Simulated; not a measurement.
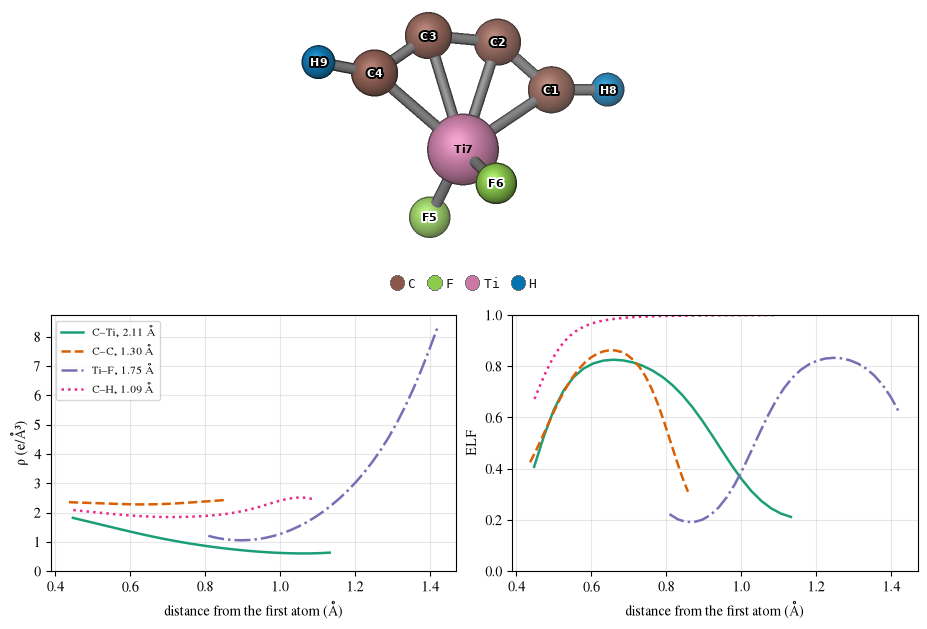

C₄H₂F₂Ti. Total electron density and ELF along straight lines between neighbouring atoms. The curves leave out the atomic cores. The structure is drawn too.

Geometry: PBE0-D4/def2-SVP.

These are results of an electronic-structure code, isolated molecule in a Gaussian basis; Kohn-Sham density functional theory, functional PBE0, not measurements.

The calculation's input:

```
crystal:
  periodic: [false, false, false]
  atoms:
    - {symbol: C, position_ang: [1.367416, -1.077963, -0.310863]}
    - {symbol: C, position_ang: [1.363933, 0.138697, 0.133247]}
    - {symbol: C, position_ang: [0.568449, 1.156956, 0.456408]}
    - {symbol: C, position_ang: [-0.670289, 1.530313, 0.516913]}
    - {symbol: F, position_ang: [-1.293917, -0.444608, -1.825720]}
    - {symbol: F, position_ang: [-1.463620, -1.461795, 0.960609]}
    - {symbol: Ti, position_ang: [-0.640586, -0.449260, -0.203625]}
    - {symbol: H, position_ang: [2.094525, -1.851819, -0.548862]}
    - {symbol: H, position_ang: [-1.237512, 2.413278, 0.804692]}
basis:
  gaussian:
    orbitals: def2-SVPD
output: {forces: true, orbitals: {seedname: orbitals}}
hamiltonian:
  xc: {name: PBE0}
```

Launched as:

```sh
dft run input.yaml --threads 2 --pin off --max-ram 5220MiB --events-out events.jsonl --progress --plain --runs-dir runs
```

What can be read from the curves?

C–Ti (2.11 Å): ρ at the midpoint is about 0.6 e/Å³; the ELF peaks at about 0.85 in the valence shell of C, 0.7 Å from its nucleus, and is about 0.25 at the midpoint.
C–C (1.30 Å): ρ at the midpoint is about 2.3 e/Å³; the ELF peaks at about 0.85 between the atoms (a short, multiple covalent bond).
Ti–F (1.75 Å): ρ is about 1.1 e/Å³ halfway; the ELF peaks at about 0.85 in the valence shell of F, 0.5 Å from its nucleus, and drops to about 0.20 between the two atoms.
C–H (1.09 Å): ρ at the midpoint is about 2 e/Å³; the ELF climbs to about 1 towards the hydrogen, as it does in any bond to H (a covalent bond by its length).

Run time: the run behind this (9 atoms in its input) needed 7.8 s of wall time on 2 threads of Intel Xeon Platinum 8488C (Sapphire Rapids). The host was shared with other jobs. The program was a development build.
